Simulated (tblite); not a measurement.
Geometry relaxation, with input and output: CH10FNSi3 (part 1 of 2)

The run: geometry relaxation of CH10FNSi3. Method and program: GFN2-xTB geometry optimisation, gas phase (tblite 0.8.0).

It belongs to a series of runs on one base structure; here: Si replaced by C.

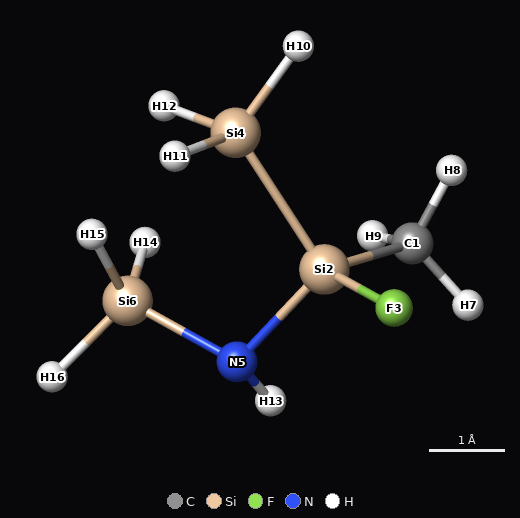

**Figure 1.** The starting structure (ball-and-stick view, seen at a tilt; atoms are numbered from 1 in the order of the input).

**Input**
```
{"job": {"kind": "relax", "xc": "GFN2-xTB", "basis": "xTB"}, "charge": 0, "multiplicity": 1}
C     -1.089600    -1.521200     1.049900
Si    -1.025100    -0.184900    -0.277800
F     -2.547200    -0.083500    -0.935600
Si    -0.339800     1.743900     0.606600
N      0.218000    -0.671400    -1.465900
Si     1.754500     0.111800    -1.046500
H     -1.625400    -2.426100     0.677500
H     -1.603700    -1.106300     1.957800
H     -0.082900    -1.842800     1.368700
H     -1.197900     2.212700     1.705900
H     -0.414000     2.755200    -0.454400
H      1.078100     1.703300     1.039400
H      0.314200    -1.693500    -1.404300
H      2.315400    -0.371100     0.211900
H      1.493900     1.567100    -0.952600
H      2.743900    -0.184200    -2.091900
```

The first line tells a small driver script what to run in tblite; the rest is the geometry in Å.

Command:
```bash
OMP_NUM_THREADS=1 python <driver script> task.json out
```

**Log**
```
step      E/eV     max force
  0    -548.06431    1.434
  1    -548.20863    0.994
  2    -548.32130    0.885
  3    -548.40246    1.095
  4    -548.54670    0.930
  5    -548.64476    0.661
  6    -548.71046    0.619
  7    -548.75635    0.670
  8    -548.80454    0.642
  9    -548.84125    0.466
 10    -548.87662    0.443
 11    -548.91227    0.513
 12    -548.94701    0.664
 13    -548.98020    0.621
 14    -549.00477    0.413
 15    -549.01943    0.341
 16    -549.03069    0.288
 17    -549.04160    0.329
 18    -549.05001    0.239
 19    -549.05872    0.216
 20    -549.06555    0.205
 21    -549.07177    0.296
 22    -549.07808    0.275
 23    -549.08375    0.195
 24    -549.08806    0.159
 25    -549.09112    0.143
 26    -549.09331    0.153
 27    -549.09568    0.163
 28    -549.09835    0.190
 29    -549.10066    0.124
 30    -549.10197    0.074
 31    -549.10272    0.067
 32    -549.10338    0.098
 33    -549.10424    0.097
 34    -549.10516    0.075
 35    -549.10588    0.066
 36    -549.10630    0.039
 37    -549.10661    0.042
 38    -549.10700    0.053
 39    -549.10744    0.048
 40    -549.10779    0.041
 41    -549.10796    0.037
 42    -549.10806    0.035
 43    -549.10817    0.031
 44    -549.10829    0.029
 45    -549.10842    0.026
 46    -549.10855    0.029
 47    -549.10869    0.040
 48    -549.10886    0.041
 49    -549.10906    0.033
 50    -549.10927    0.033
 51    -549.10944    0.027
 52    -549.10958    0.031
 53    -549.10968    0.032
 54    -549.10978    0.029
 55    -549.10994    0.030
 56    -549.11021    0.036
 57    -549.11057    0.041
 58    -549.11094    0.039
 59    -549.11123    0.041
 60    -549.11150    0.041
 61    -549.11184    0.048
 62    -549.11227    0.056
 63    -549.11270    0.047
 64    -549.11305    0.037
 65    -549.11338    0.048
 66    -549.11384    0.054
 67    -549.11455    0.066
 68    -549.11537    0.059
 69    -549.11516    0.152
 70    -549.11590    0.081
 71    -549.11633    0.076
 72    -549.11661    0.046
 73    -549.11710    0.062
 74    -549.11780    0.055
 75    -549.11825    0.037
 76    -549.11849    0.034
 77    -549.11866    0.029
 78    -549.11889    0.032
 79    -549.11919    0.035
 80    -549.11950    0.047
 81    -549.11975    0.036
 82    -549.11992    0.034
 83    -549.12005    0.050
 84    -549.12020    0.035
 85    -549.12035    0.037
 86    -549.12054    0.029
 87    -549.12061    0.027
 88    -549.12087    0.037
 89    -549.12118    0.040
 90    -549.12171    0.048
 91    -549.12223    0.049
 92    -549.12249    0.039
 93    -549.12251    0.097
 94    -549.12272    0.020
 95    -549.12277    0.025
 96    -549.12287    0.044
 97    -549.12297    0.043
 98    -549.12311    0.045
 99    -549.12323    0.028
100    -549.12334    0.018
101    -549.12341    0.015
102    -549.12343    0.012
103    -549.12346    0.013
104    -549.12349    0.010
105    -549.12353    0.012
106    -549.12356    0.010
107    -549.12358    0.009
```

**Trajectory as extended XYZ (Å, eV, eV/Å), 14 of the 108 frames kept, from step=0 to step=107**
```
16
Properties=species:S:1:pos:R:3:forces:R:3 step=0 energy=-548.06431
C    -1.0896   -1.5212    1.0499   -0.4440  -0.5440   0.6670
Si   -1.0251   -0.1849   -0.2778   -0.4020  -0.6480  -0.8620
F    -2.5472   -0.0835   -0.9356    0.9340  -0.2110   0.1450
Si   -0.3398    1.7439    0.6066   -0.2080   1.3030   0.5610
N     0.2180   -0.6714   -1.4659    0.1320  -0.0940   1.3680
Si    1.7545    0.1118   -1.0465    0.1600  -0.2420  -1.1210
H    -1.6254   -2.4261    0.6775    0.2990   0.6880   0.5380
H    -1.6037   -1.1063    1.9578    0.3440  -0.6960  -0.8380
H    -0.0829   -1.8428    1.3687   -0.5090   0.1810  -0.1760
H    -1.1979    2.2127    1.7059    0.1210  -0.0050   0.0260
H    -0.4140    2.7552   -0.4544   -0.0210   0.2120   0.1480
H     1.0781    1.7033    1.0394   -0.5930   0.1690   0.5500
H     0.3142   -1.6935   -1.4043   -0.0120   0.6000  -0.5430
H     2.3154   -0.3711    0.2119    0.0290  -0.0680   0.1790
H     1.4939    1.5671   -0.9526    0.4120  -0.5680  -0.6500
H     2.7439   -0.1842   -2.0919   -0.2440  -0.0740   0.0060
16
Properties=species:S:1:pos:R:3:forces:R:3 step=8 energy=-548.80454
C    -1.1384   -1.5665    1.0953   -0.0390   0.0100   0.1010
Si   -0.9980   -0.1566   -0.1794    0.0810  -0.5930  -0.2330
F    -2.3883   -0.1847   -1.0380    0.1930  -0.0030  -0.0150
Si   -0.4595    1.9021    0.6547    0.0010   0.0660   0.1690
N     0.3046   -0.6815   -1.2259   -0.0150   0.2490  -0.1550
Si    1.8879    0.0210   -1.1454   -0.0960   0.1840  -0.2560
H    -1.6656   -2.4606    0.7441    0.2170   0.2920  -0.0180
H    -1.6595   -1.2238    1.9885    0.1320  -0.1300   0.0030
H    -0.1129   -1.8427    1.3632   -0.3880  -0.0900   0.1320
H    -1.2658    2.2968    1.8225   -0.1700   0.0920  -0.2090
H    -0.4349    2.9320   -0.4004   -0.0740  -0.0080   0.2810
H     0.8702    1.8061    1.2728    0.0480   0.0990  -0.0650
H     0.2766   -1.6048   -1.6325   -0.2400   0.0950   0.0240
H     2.3612   -0.3653    0.1816    0.4090   0.0240   0.0240
H     1.6516    1.4676   -1.2370    0.1440  -0.0460   0.0140
H     2.7631   -0.3302   -2.2755   -0.2010  -0.2390   0.2040
16
Properties=species:S:1:pos:R:3:forces:R:3 step=16 energy=-549.03069
C    -1.1573   -1.5791    1.1506   -0.0180  -0.1400   0.1040
Si   -0.9345   -0.1750   -0.1297   -0.0610  -0.2810  -0.0100
F    -2.2250   -0.2670   -1.1245   -0.0770   0.0400   0.1320
Si   -0.5357    1.9123    0.7294    0.0620   0.2420   0.1230
N     0.3367   -0.6250   -1.2262    0.0230  -0.0210   0.0670
Si    1.9500   -0.0033   -1.2090    0.0120   0.0670  -0.2100
H    -1.6793   -2.4388    0.7317    0.0230   0.0890  -0.0910
H    -1.6996   -1.3030    2.0523   -0.0540   0.1920  -0.1270
H    -0.1859   -1.9332    1.4854    0.0640   0.0030  -0.0420
H    -1.4407    2.3910    1.7828   -0.1320  -0.1490  -0.0120
H    -0.5017    3.0289   -0.2178   -0.0410  -0.0410  -0.1290
H     0.7822    1.9247    1.3736    0.0610  -0.0390   0.0290
H     0.1701   -1.4633   -1.7667    0.0350   0.1570   0.0520
H     2.5958   -0.3133    0.0645    0.0880  -0.0180   0.1070
H     1.8268    1.4453   -1.3876    0.0560   0.0090   0.0380
H     2.6902   -0.5921   -2.3202   -0.0400  -0.1090  -0.0330
16
Properties=species:S:1:pos:R:3:forces:R:3 step=25 energy=-549.09112
C    -1.1605   -1.5873    1.1605    0.0200  -0.0280   0.0430
Si   -0.8950   -0.1693   -0.0860   -0.0220  -0.1360   0.0370
F    -2.2140   -0.2733   -1.0430   -0.0050   0.0690   0.0050
Si   -0.5567    1.9336    0.7684    0.0130   0.0290   0.0160
N     0.3865   -0.5963   -1.1710   -0.0420  -0.0050  -0.0710
Si    2.0114   -0.0117   -1.2561   -0.0350  -0.0050  -0.0290
H    -1.6827   -2.4263    0.7039   -0.0410   0.0850   0.0100
H    -1.7391   -1.2588    2.0203   -0.0250  -0.0520  -0.0350
H    -0.2153   -1.9714    1.5321    0.0350   0.0510   0.0280
H    -1.5713    2.3193    1.7614    0.0360  -0.0390  -0.0110
H    -0.5509    3.0167   -0.2222   -0.0060  -0.0320  -0.0030
H     0.7529    1.9639    1.4381   -0.0760   0.0530   0.0200
H     0.1503   -1.3386   -1.8117    0.0370   0.0220   0.0040
H     2.7041   -0.2901    0.0059    0.0360  -0.0210   0.0220
H     1.9450    1.4427   -1.4481    0.0720  -0.0620  -0.0540
H     2.6278   -0.7440   -2.3638    0.0040   0.0720   0.0160
16
Properties=species:S:1:pos:R:3:forces:R:3 step=33 energy=-549.10424
C    -1.1652   -1.5918    1.1783    0.0080  -0.0010  -0.0100
Si   -0.8750   -0.1781   -0.0661   -0.0160  -0.0170   0.0390
F    -2.2018   -0.2470   -1.0145   -0.0010   0.0190  -0.0170
Si   -0.5771    1.9322    0.7793    0.0210   0.0690   0.0650
N     0.3995   -0.5843   -1.1680   -0.0230  -0.0230  -0.0280
Si    2.0349   -0.0294   -1.2722   -0.0080   0.0080  -0.0600
H    -1.6904   -2.4165    0.7000    0.0290   0.0070   0.0370
H    -1.7672   -1.2689    2.0248    0.0260  -0.0120  -0.0450
H    -0.2256   -1.9752    1.5672   -0.0390   0.0040   0.0120
H    -1.6129    2.2852    1.7622    0.0040  -0.0070  -0.0390
H    -0.5746    3.0069   -0.2219   -0.0160  -0.0460   0.0290
H     0.7024    2.0184    1.4969   -0.0190   0.0180  -0.0140
H     0.1463   -1.2873   -1.8450    0.0000   0.0000   0.0060
H     2.7489   -0.2965   -0.0209   -0.0100  -0.0320   0.0330
H     2.0336    1.4138   -1.5235    0.0080   0.0210  -0.0020
H     2.6164   -0.7727   -2.3880    0.0360  -0.0110  -0.0070
16
Properties=species:S:1:pos:R:3:forces:R:3 step=41 energy=-549.10796
C    -1.1624   -1.5946    1.1800   -0.0020   0.0000   0.0110
Si   -0.8618   -0.1770   -0.0574    0.0070  -0.0040   0.0060
F    -2.1908   -0.2216   -1.0059    0.0060   0.0010   0.0040
Si   -0.5803    1.9338    0.8010    0.0020   0.0110  -0.0010
N     0.4022   -0.5789   -1.1754   -0.0020   0.0030  -0.0070
Si    2.0423   -0.0365   -1.2930    0.0010  -0.0040  -0.0030
H    -1.6816   -2.4254    0.7080    0.0300   0.0010  -0.0220
H    -1.7766   -1.2682    2.0147   -0.0060   0.0190   0.0030
H    -0.2312   -1.9741    1.5898    0.0040   0.0020  -0.0050
H    -1.6415    2.2773    1.7578    0.0080  -0.0020  -0.0030
H    -0.5932    2.9901   -0.2168   -0.0010  -0.0010   0.0130
H     0.6913    2.0553    1.5249   -0.0190   0.0020  -0.0020
H     0.1355   -1.2738   -1.8552   -0.0010  -0.0020  -0.0150
H     2.7383   -0.3178   -0.0321   -0.0070   0.0010  -0.0020
H     2.0666    1.4076   -1.5518   -0.0100  -0.0260   0.0120
H     2.6357   -0.7873   -2.4000   -0.0120  -0.0010   0.0120
16
Properties=species:S:1:pos:R:3:forces:R:3 step=49 energy=-549.10906
C    -1.1544   -1.5912    1.1811    0.0060  -0.0100   0.0050
Si   -0.8485   -0.1741   -0.0523   -0.0080   0.0040  -0.0290
F    -2.1791   -0.2144   -0.9974   -0.0310   0.0020  -0.0100
Si   -0.5862    1.9379    0.8078    0.0140   0.0230  -0.0010
N     0.4018   -0.5805   -1.1830    0.0200   0.0060   0.0080
Si    2.0446   -0.0506   -1.2996    0.0210   0.0180   0.0000
H    -1.6571   -2.4256    0.6983    0.0000  -0.0010  -0.0090
H    -1.7843   -1.2648    2.0039   -0.0040  -0.0110   0.0050
H    -0.2283   -1.9669    1.6039    0.0220   0.0130   0.0190
H    -1.6540    2.2734    1.7593   -0.0080  -0.0040  -0.0010
H    -0.6030    2.9949   -0.2091    0.0000  -0.0030   0.0100
H     0.6760    2.0742    1.5439    0.0000  -0.0030  -0.0040
H     0.1266   -1.2613   -1.8728   -0.0280  -0.0110  -0.0140
H     2.7320   -0.3279   -0.0334    0.0020  -0.0080  -0.0060
H     2.0717    1.3937   -1.5572    0.0040  -0.0210   0.0010
H     2.6346   -0.8076   -2.4047   -0.0110   0.0080   0.0230
```

The GFN2-xTB geometry optimisation behind this (16 atoms in its input) took 1.4 s (wall time) on one thread of Arm Neoverse N1, with a peak memory of 0.18 GiB. The host was shared with other jobs, which can slow a run.
